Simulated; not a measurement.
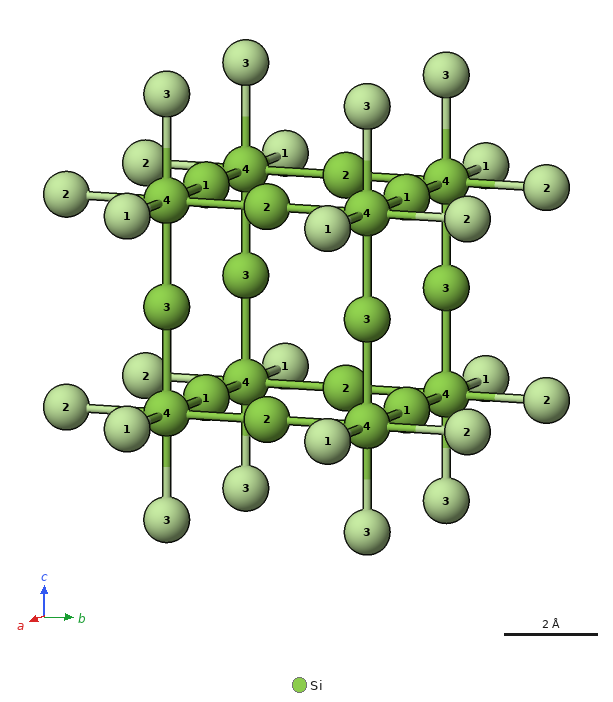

Figure 1. The structure as given in the input (ball-and-stick view of the cell of the calculation, seen slightly off an axis; neighbours outside the cell are drawn fainter; atoms are numbered from 1 in the order of the input).

# Geometry relaxation, with input and output: Si

- system: Si (4 atoms in the cell)
- method: DFT PBE, scalar-relativistic, plane waves, PAW, no spin polarisation

The structure was made by a generator, so it may or may not be a known phase. Figures and captions count atoms from 1; the log counts them from 0 in places.

**The input**
```yaml
crystal:
  lattice:
    - [4.6507267366, 0.0, 0.0]
    - [0.0, 4.6507267366, 0.0]
    - [0.0, 0.0, 4.6507267366]
  atoms:
    - { symbol: Si, position: [0.5, 0.0, 0.0] }
    - { symbol: Si, position: [0.0, 0.5, 0.0] }
    - { symbol: Si, position: [0.0, 0.0, 0.5] }
    - { symbol: Si, position: [0.0, 0.0, 0.0] }
basis:
  ecutwfc: 420
kpoints:
  mp_grid: { grid: [10, 10, 10] }
hamiltonian:
  xc: pbe
scf:
  occupations: { method: gaussian, width: 0.1 }
output:
  forces: true
  stress: true
  eigenvalues: true
  write_density: true
  write_potential: true
  elf: true
  volumetric_format: npy
relax:
  adjacent_minimum: "off"
  f_tol: 0.01
  max_steps: 80
  cell: { stress_tol: 0.05 }
```

Launched with:
```bash
dft run input.yaml --threads 1 --pin off --max-ram 2560MiB --backend cpu --events-out ev --progress --plain --runs-dir out
```

**The program's output**
```
Engine: dft, aarch64-unknown-linux-gnu
Pseudopotentials: kind: paw
Pseudopotential: Si, paw, valence charge 4, recommended cutoff 420 eV (normal), Si.paw
Functional definition: PBE
  parameter kappa = 0.804
  parameter beta = 0.06672455060314922
  exchange = pbe_x(kappa = kappa, mu = beta*pi^2/3)
  correlation = pbe_c(beta = beta)
Crystal: 4 atoms, lattice volume = 100.592 Å³
Basis set: ecut = 420 eV, 1935 PW (Γ), exchange–correlation on 64×64×64 points (8 copies of the dense FFT grid, shifted against one another)
Bands: 12, of which v1, the nominal top of the filled ones, is band 8 counted from 1 (7 counted from 0)
Symmetry: 48 space group operations
Space group: Pm-3m (ITA 221), of the structure as read, at distance tolerance 4.7e-5 Å
k-points: 56 of 1000
Non-local potential: Si, projectors of the file, l = 0: 2, l = 1: 2, l = 2: 2
PAW form: soft (Blöchl's): semilocal exchange-correlation on the pseudo side does not see the compensation charge
PAW one-centre angular grid: Si, 110 points (default); XC on 64 Gauss nodes
Initial density: superposition of atomic densities (neutral atoms: chi_scale 0, normalization atom), corrected by the library's trained network
Initial wavefunctions: pseudopotential atomic-orbital guess
Functional: x = pbe(κ = 0.804, μ = 0.2195149727645171), c = pbe(β = 0.06672455060314922)
SCF iter   1: F=—  HF=-2538.272007 eV  |F-HF|=—  |Δ(HF+E_count)|=         —  Δρ=4.90e-3  dr2=2.50e-2  ethr=1.77e-3  ⟨swp⟩=6.3  Hψ=4892  notcnv=0
preconditioner: auto → LDOS  [metal: Δε(μ)=0.011 eV  Ē_g=6.652 eV  σ=0.100 eV  W_gap=0.06  n_scr=18 (ndim 8)  ℏωp=14.8 eV  f_vac=0.027  D(μ)=2.36/eV (n_scr^D=18)  β→1.0]
SCF iter   2: F=—  HF=-2538.269544 eV  |F-HF|=—  |Δ(HF+E_count)|=   2.46e-3  Δρ=9.25e-4  dr2=4.00e-4  ethr=1.56e-4  ⟨swp⟩=2.7  Hψ=1473  notcnv=0
SCF iter   3: F=—  HF=-2538.270412 eV  |F-HF|=—  |Δ(HF+E_count)|=   8.68e-4  Δρ=1.53e-4  dr2=2.50e-5  ethr=2.50e-6  ⟨swp⟩=2.2  Hψ=1088  notcnv=0
SCF iter   4: F=—  HF=-2538.270511 eV  |F-HF|=—  |Δ(HF+E_count)|=   9.86e-5  Δρ=1.96e-5  dr2=2.71e-7  ethr=1.56e-7  ⟨swp⟩=2.3  Hψ=1119  notcnv=0
iter 5 did not close the SCF: its close was put off for the readings that it lacked (scf_convergence_deferred on its scf_iter line)
SCF iter   5: F=-2538.270511 eV  HF=-2538.270511 eV  |F-HF|=7.38e-9  |Δ(HF+E_count)|=   4.18e-7  Δρ=3.53e-6  dr2=9.81e-9  ethr=1.69e-9  ⟨swp⟩=2.2  Hψ=1093  notcnv=0
SCF iter   6: F=-2538.270511 eV  HF=-2538.270511 eV  |F-HF|=1.50e-10  |Δ(HF+E_count)|=   9.41e-9  Δρ=3.45e-7  dr2=9.28e-11  ethr=6.13e-11  ⟨swp⟩=7.1  Hψ=4554  notcnv=0
SCF 1 converged in 6 iterations: F = -2538.270511 eV  dr2 = 9.28e-11
  greatest PAW one-centre occupation: 0.707 electrons in one spin orbital (limit 2), on the Si atom at site 0 (counted from 0), in its partial waves of l = 0
relax step   1: F+E_penalty+E_count = -2538.27051129 eV  Δ(F+E_penalty+E_count) = +0.000e0 eV  max|allowed force component| = 2.794e-30 eV/Å  Δτ_max = 0.0000 Å  P = +0.236 GPa  Ω = 100.592 Å³  (6 SCF iters, dr2 threshold 1.00e-7 eV, accepted)
Crystal: 4 atoms, lattice volume = 100.881 Å³
Initial density: handed on by an earlier stage of this run
Initial wavefunctions: those handed on with the density
iter 1 solved again at ethr=4.59e-7 eV; its pass at ethr=3.10e-3 eV (dr2=7.34e-5 eV) is discarded
SCF iter   1: F=—  HF=-2538.270741 eV  |F-HF|=—  |Δ(HF+E_count)|=         —  Δρ=1.74e-4  dr2=8.31e-5  ethr=4.59e-7  ⟨swp⟩=2.4  Hψ=5060  notcnv=0
preconditioner: auto → LDOS  [metal: Δε(μ)=0.035 eV  Ē_g=6.622 eV  σ=0.100 eV  W_gap=0.19  n_scr=18 (ndim 8)  ℏωp=14.8 eV  f_vac=0.014  D(μ)=2.34/eV (n_scr^D=18)  β→1.0]
SCF iter   2: F=—  HF=-2538.270780 eV  |F-HF|=—  |Δ(HF+E_count)|=   3.90e-5  Δρ=5.19e-5  dr2=1.47e-6  ethr=4.59e-7  ⟨swp⟩=2.1  Hψ=1055  notcnv=0
SCF iter   3: F=-2538.270781 eV  HF=-2538.270781 eV  |F-HF|=3.63e-8  |Δ(HF+E_count)|=   1.05e-6  Δρ=6.23e-6  dr2=9.19e-8  ethr=8.68e-10  ⟨swp⟩=11.1  Hψ=5741  notcnv=0
SCF 2 converged in 3 iterations: F = -2538.270781 eV  dr2 = 9.19e-8
  greatest PAW one-centre occupation: 0.707 electrons in one spin orbital (limit 2), on the Si atom at site 2 (counted from 0), in its partial waves of l = 0
relax step   2: F+E_penalty+E_count = -2538.27078097 eV  Δ(F+E_penalty+E_count) = -2.697e-4 eV  max|allowed force component| = 5.177e-31 eV/Å  Δτ_max = 0.0000 Å  P = +0.097 GPa  Ω = 100.881 Å³  energy of the carried Pulay correction = -3.032e-5 eV  (3 SCF iters, dr2 threshold 1.39e-7 eV, accepted)
Crystal: 4 atoms, lattice volume = 101.086 Å³
iter 1 solved again at ethr=2.46e-7 eV; its pass at ethr=3.10e-3 eV (dr2=3.93e-5 eV) is discarded
SCF iter   1: F=—  HF=-2538.270765 eV  |F-HF|=—  |Δ(HF+E_count)|=         —  Δρ=1.25e-4  dr2=4.48e-5  ethr=2.46e-7  ⟨swp⟩=2.5  Hψ=5113  notcnv=0
preconditioner: auto → LDOS  [metal: Δε(μ)=0.033 eV  Ē_g=6.614 eV  σ=0.100 eV  W_gap=0.18  n_scr=18 (ndim 8)  ℏωp=14.8 eV  f_vac=0.014  D(μ)=2.36/eV (n_scr^D=18)  β→1.0]
SCF iter   2: F=—  HF=-2538.270821 eV  |F-HF|=—  |Δ(HF+E_count)|=   5.57e-5  Δρ=3.87e-5  dr2=8.26e-7  ethr=2.46e-7  ⟨swp⟩=2.1  Hψ=1055  notcnv=0
SCF iter   3: F=—  HF=-2538.270821 eV  |F-HF|=—  |Δ(HF+E_count)|=   6.88e-7  Δρ=4.72e-6  dr2=5.45e-8  ethr=1.48e-10  ⟨swp⟩=10.5  Hψ=5665  notcnv=0
SCF iter   4: F=-2538.270821 eV  HF=-2538.270821 eV  |F-HF|=3.99e-10  |Δ(HF+E_count)|=   1.72e-9  Δρ=7.50e-7  dr2=3.37e-10  ethr=1.48e-10  ⟨swp⟩=8.1  Hψ=3956  notcnv=0
SCF 3 converged in 4 iterations: F = -2538.270821 eV  dr2 = 3.37e-10
relax step   3: F+E_penalty+E_count = -2538.27082129 eV  Δ(F+E_penalty+E_count) = -4.032e-5 eV  max|allowed force component| = 6.738e-31 eV/Å  Δτ_max = 0.0000 Å  P = +0.000 GPa  Ω = 101.086 Å³  energy of the carried Pulay correction = -5.165e-5 eV  (4 SCF iters, dr2 threshold 2.36e-8 eV, accepted)
Initial wavefunctions: pseudopotential atomic-orbital guess (no wavefunctions were taken with the density)
iter 1 solved again at ethr=2.79e-7 eV; its pass at ethr=3.10e-3 eV (dr2=4.46e-5 eV) is discarded
SCF iter   1: F=—  HF=-2538.270805 eV  |F-HF|=—  |Δ(HF+E_count)|=         —  Δρ=4.99e-6  dr2=2.45e-8  ethr=2.79e-7  ⟨swp⟩=3.1  Hψ=6918  notcnv=0
eigensolver tolerance schedule: the retry pair's looser diagonalisation over-reported the residual by 1819.25 of it (diagonalisation noise at 0.20 of the residual, at the tolerance the schedule requests for it); recorded, not acted on — ethr = c·dr2/N_el stays at c = 1.0e-1
preconditioner: auto → LDOS  [metal: Δε(μ)=0.032 eV  Ē_g=6.615 eV  σ=0.100 eV  W_gap=0.18  n_scr=18 (ndim 8)  ℏωp=14.8 eV  f_vac=0.014  D(μ)=2.36/eV (n_scr^D=18)  β→1.0]
SCF iter   2: F=—  HF=-2538.270875 eV  |F-HF|=—  |Δ(HF+E_count)|=   7.02e-5  Δρ=4.47e-6  dr2=2.42e-8  ethr=1.53e-10  ⟨swp⟩=3.2  Hψ=1564  notcnv=0
SCF iter   3: F=—  HF=-2538.270875 eV  |F-HF|=—  |Δ(HF+E_count)|=   3.08e-9  Δρ=2.17e-6  dr2=6.28e-9  ethr=1.51e-10  ⟨swp⟩=1.1  Hψ=681  notcnv=0
SCF iter   4: F=—  HF=-2538.270875 eV  |F-HF|=—  |Δ(HF+E_count)|=  6.32e-10  Δρ=4.85e-7  dr2=3.16e-10  ethr=3.93e-11  ⟨swp⟩=2.5  Hψ=1106  notcnv=0
SCF iter   5: F=-2538.270875 eV  HF=-2538.270875 eV  |F-HF|=4.55e-13  |Δ(HF+E_count)|=  1.05e-11  Δρ=2.87e-8  dr2=1.33e-12  ethr=1.00e-12  ⟨swp⟩=5.4  Hψ=4012  notcnv=0
SCF 4 converged in 5 iterations: F = -2538.270875 eV  dr2 = 1.33e-12
relax step   4: F+E_penalty+E_count = -2538.27087496 eV  Δ(F+E_penalty+E_count) = -5.367e-5 eV  max|allowed force component| = 6.615e-31 eV/Å  Δτ_max = 0.0000 Å  P = +0.001 GPa  Ω = 101.086 Å³  stress off target by 1.07e-3 GPa  SCF on the basis re-selected at this cell (its energy is not comparable with the rows above)  (5 SCF iters)
```

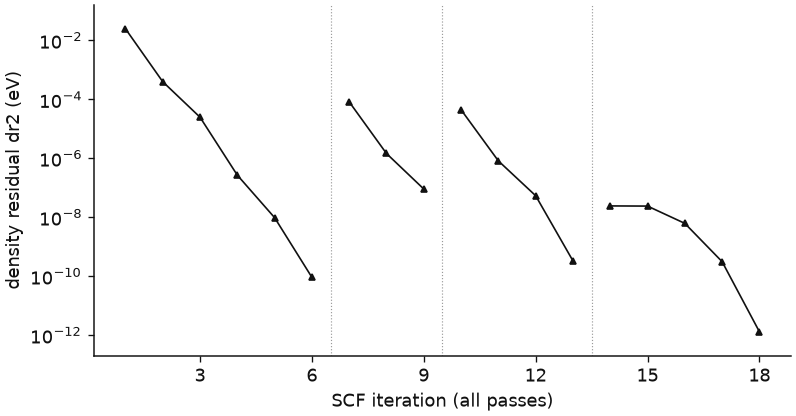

Figure 2. Convergence of the self-consistent field: density residual dr2 against the SCF iteration. The dotted lines part the SCF passes of the relaxation: geometry steps, rejected trials and re-solves on a re-selected basis. The passes take 6, 3, 4 and 5 iterations.

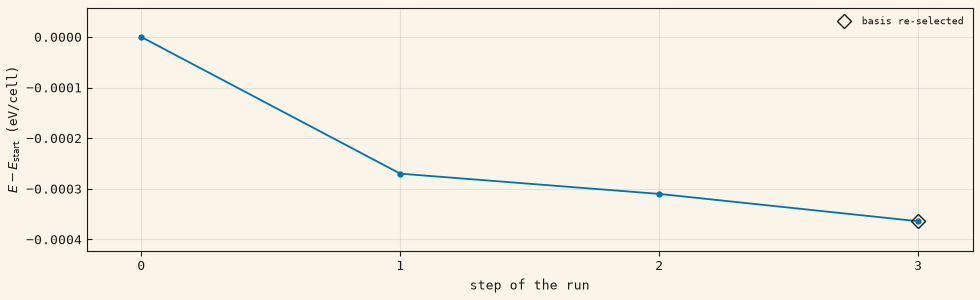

Figure 3. Progress of the relaxation, step by step (the first geometry is step 0 here and step 1 in the log). No atom moves by more than 0.005 Å relative to the cell. Cell: a = b = c 4.651 → 4.658 Å (+0.2 %). Volume +0.5 %. The space group stays Pm-3m (No. 221). The energy falls by 0.3 meV per cell of the calculation in 2 geometry steps. All forces vanish by symmetry, so only the cell relaxes. The pressure goes from 0.24 to 0.00 GPa. A last SCF at the same geometry on a re-selected plane-wave basis shifts the energy by −0.1 meV per cell of the calculation.

```
basis re-selected at this cell: Δ(F+E_penalty+E_count) = -5.367e-5 eV, ΔP = +0.001 GPa vs the last step (what re-selecting the basis moved, of the pressure what is left beyond the Pulay correction that the steps carried, after the strain that the cell walked since its last selection, with what the two solves' SCF thresholds leave and, on support functions, any second-order correction that the steps lacked; it is no measure of the basis error at this ecutwfc). This SCF's stress stands 1.07e-3 GPa from its target on what of the cell is left free (relax.cell.stress_tol is 5.00e-2 GPa) and its largest allowed force component is 6.61e-31 eV/Å (relax.f_tol is 1.00e-2 eV/Å): within both
SCF converged after 5 iterations
Free energy (F): -2538.270875 eV
Harris-Foulkes:  -2538.270875 eV  (|F-HF|=4.55e-13)
Internal energy: -2538.259076 eV  (E = F + TS)
E sigma→0 (E₀):  -2538.264975 eV
Entropy (-TS):   -0.011799 eV (-2.950 meV/atom)
Fermi energy:    4.064539 eV
--- Per-component energies (eV) ---
  E_band       = -12.295139
  E_kinetic    = 154.469625
  E_local      = -217.431382  (includes V_loc(G=0)·N_el)
  E_nonlocal   = 104.061042
  E_hartree    = 68.363246
  E_xc         = -217.718781
  E_vxc        = -182.546363  (∫ρ·V_xc dr)
  E_paw        = -2048.679029  (= ΣΔE_a)
  E_vpaw       = -7.574579  (= ΣTr[D̂ρ^β])
  E_aug_tail   = 0.000030  (compensation charges beyond the density's cutoff)
  E_ewald      = -381.323827
  E_smearing   = -0.011799  (= −TS)
  E_closure    = 0.000000  (closes the sum)
  Σ components = -2538.270875   (vs F -2538.270875, Δ=0.00e0)
--- Forces (eV/Å), atoms counted from 1 ---
  atom   1  Si     0.00000000     0.00000000     0.00000000
  atom   2  Si     0.00000000    -0.00000000    -0.00000000
  atom   3  Si     0.00000000    -0.00000000    -0.00000000
  atom   4  Si     0.00000000    -0.00000000    -0.00000000
  max |Σ_I F_I| component: 1.61e-30 eV/Å
--- Stress (GPa, compression-positive) ---
        0.001074      -0.000000       0.000000
       -0.000000       0.001074      -0.000000
        0.000000      -0.000000       0.001074
  P = ⅓ Tr σ = 0.0011 GPa (0.011 kbar)
--- Band table (eV; the first three rows and the last of 56) ---
  k-point 0: bands = ["-7.9706", "-1.3723", "-1.3723", "-0.8593", "-0.8593", "-0.8593", "1.9539", "6.1587", "6.1587", "6.1587", "6.4569", "6.4569"]
  k-point 1: bands = ["-7.9266", "-2.0905", "-1.3548", "-0.8304", "-0.8304", "-0.2280", "2.2054", "5.7934", "5.7934", "5.9691", "6.2433", "6.3548"]
  k-point 2: bands = ["-7.8020", "-2.9588", "-1.3078", "-0.7509", "-0.7509", "0.3570", "2.9774", "5.0521", "5.0521", "5.5491", "5.7623", "6.3690"]
  k-point 55: bands = ["-5.8262", "-3.8686", "-3.8686", "-3.8686", "1.4154", "1.4154", "1.4154", "5.8289", "5.8289", "7.0203", "7.9369", "7.9369"]
--- Relaxed structure (3 steps of the walk, 3 accepted, 1 SCFs on fresh bases) ---
  F+E_penalty+E_count = -2538.27087496 eV   max|allowed force component| = 6.615e-31 eV/Å   (the final SCF, on the basis selected at the relaxed cell)
  cell:  # Å, volume = 101.0856 Å³
    - [4.658324788794064, -3.209883240645393e-35, -6.419766481290786e-35]
    - [-1.6049416203226964e-34, 4.658324788794064, 0.0]
    - [-3.209883240645393e-35, 0.0, 4.658324788794064]
  atoms:
    - { symbol: Si, position: [0.49999999999999994, 8.627370039256475e-37, -3.0195795137375475e-36] }
    - { symbol: Si, position: [-1.2941055058869683e-35, 0.49999999999999994, -3.019579513735389e-36] }
    - { symbol: Si, position: [1.4666529066719655e-35, 8.62737003923882e-37, 0.49999999999999994] }
    - { symbol: Si, position: [8.627370039300857e-37, 8.627370039241764e-37, -1.2941055058871842e-36] }
```

**Trajectory as extended XYZ (Å, eV, eV/Å), 4 frames, from step=1 to step=4**
```
4
Lattice="4.6507 0.0000 0.0000 0.0000 4.6507 0.0000 0.0000 0.0000 4.6507" Properties=species:S:1:pos:R:3:forces:R:3 step=1 energy=-2538.27051 pressure_GPa=0.24
Si    2.3254    0.0000    0.0000    0.0000   0.0000   0.0000
Si    0.0000    2.3254    0.0000    0.0000   0.0000   0.0000
Si    0.0000    0.0000    2.3254    0.0000   0.0000   0.0000
Si    0.0000    0.0000    0.0000    0.0000   0.0000   0.0000
4
Lattice="4.6552 0.0000 0.0000 0.0000 4.6552 0.0000 0.0000 0.0000 4.6552" Properties=species:S:1:pos:R:3:forces:R:3 step=2 energy=-2538.27078 pressure_GPa=0.10
Si    2.3276    0.0000    0.0000    0.0000   0.0000   0.0000
Si    0.0000    2.3276    0.0000    0.0000   0.0000   0.0000
Si    0.0000    0.0000    2.3276    0.0000   0.0000   0.0000
Si    0.0000    0.0000    0.0000    0.0000   0.0000   0.0000
4
Lattice="4.6583 0.0000 0.0000 0.0000 4.6583 0.0000 0.0000 0.0000 4.6583" Properties=species:S:1:pos:R:3:forces:R:3 step=3 energy=-2538.27082 pressure_GPa=0.00
Si    2.3292    0.0000    0.0000    0.0000   0.0000   0.0000
Si    0.0000    2.3292    0.0000    0.0000   0.0000   0.0000
Si    0.0000    0.0000    2.3292    0.0000   0.0000   0.0000
Si    0.0000    0.0000    0.0000    0.0000   0.0000   0.0000
4
Lattice="4.6583 0.0000 0.0000 0.0000 4.6583 0.0000 0.0000 0.0000 4.6583" Properties=species:S:1:pos:R:3:forces:R:3 step=4 energy=-2538.27088 pressure_GPa=0.00
Si    2.3292    0.0000    0.0000    0.0000   0.0000   0.0000
Si    0.0000    2.3292    0.0000    0.0000   0.0000   0.0000
Si    0.0000    0.0000    2.3292    0.0000   0.0000   0.0000
Si    0.0000    0.0000    0.0000    0.0000   0.0000   0.0000
```

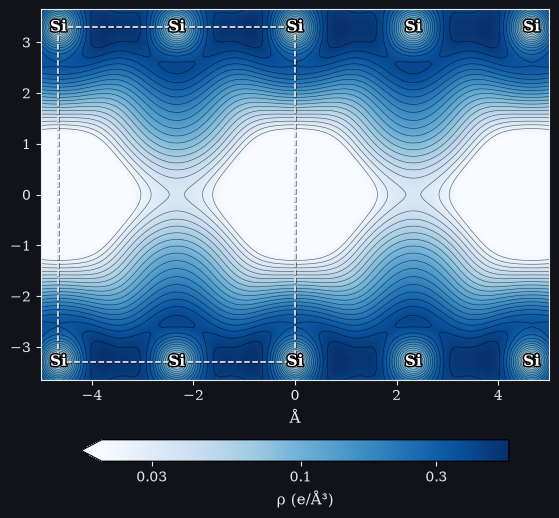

Figure 4. Valence charge density (pseudo) on the (011) plane of the conventional cell. The section cuts through Si sites. Si–Si (2.33 Å): ρ is about 0.51 e/Å³ halfway, a local maximum along the line. Away from the nuclei the density in this plane falls to 0.005 e/Å³ at its lowest. Core electrons are frozen (PAW), so the fields are smoothed inside the atomic spheres.

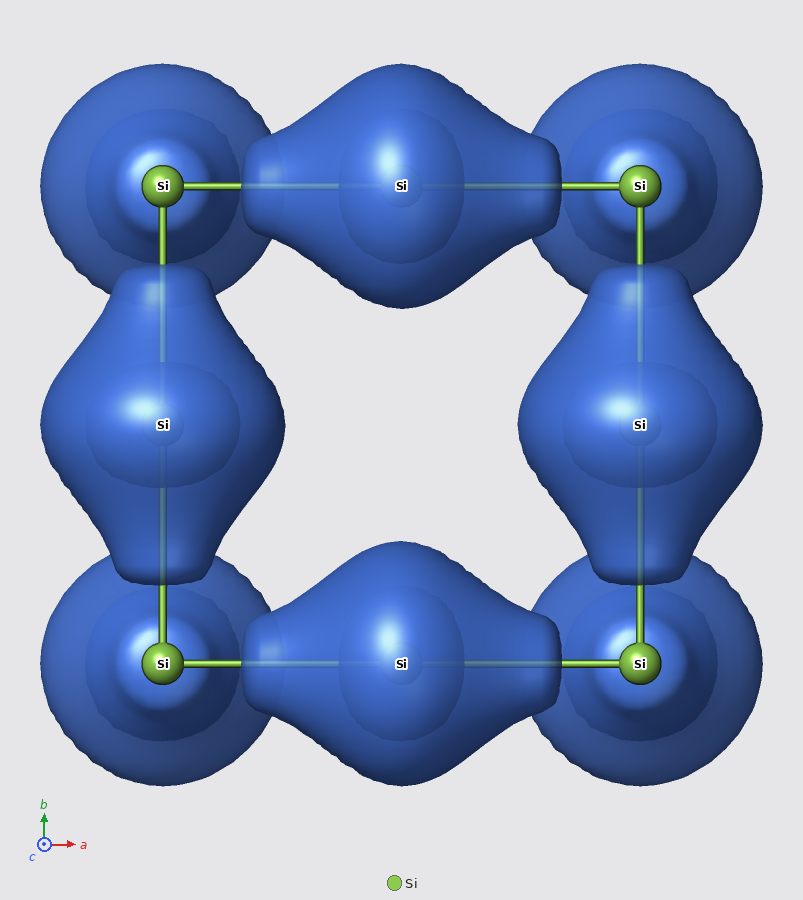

Figure 5. Isosurface of the ELF at 0.7 (blue), seen along the c axis. Only the valence region is drawn (cores and ρ < 0.01 e/Å³ removed). Sticks mark near contacts. The outline is the cell set on symmetry axes. Values along the shortest contacts: Si–Si (2.33 Å): the ELF peaks at about 0.85 between the atoms (a covalent bond).

**Key numbers**

```csv
quantity,value
outcome,converged
space group (tolerance 0.01 Å),Pm-3m (221)
electrons treated,16
free energy,−2538.2709 eV
Fermi energy,4.065 eV
gap on the k-point mesh,none (metallic)
pressure,0.00 GPa
final volume,101.09 Å³
largest force (length of the vector) at the end,under 0.001 eV/Å
final cell,"a = 4.658 Å, b = 4.658 Å, c = 4.658 Å, α = 90.00°, β = 90.00°, γ = 90.00°"
hardware,"1 thread of Arm Neoverse V2, 24 GiB of memory available, shared host"
wall time,16 s
peak memory,0.36 GiB
```
